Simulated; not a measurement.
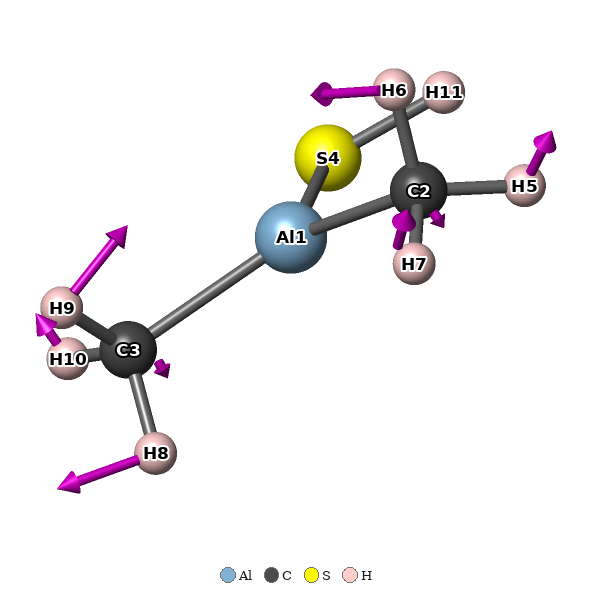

The arrows show one normal mode. Harmonic vibrations computed with RKS PBE0-D4/def2-TZVP at a stationary point of the same level.

What kind of motion is it?

Answer. Mostly Al–C–H bending.

Estimate its harmonic wavenumber.

Answer. 681 cm⁻¹; it is mode 12 of 27 counted from the lowest.

The PBE0-D4/def2-TZVP vibrational analysis behind this (11 atoms in its input) took 1.8 min of wall time on 4 threads of Arm Neoverse V1. The host was shared with other jobs. The program was a development build.
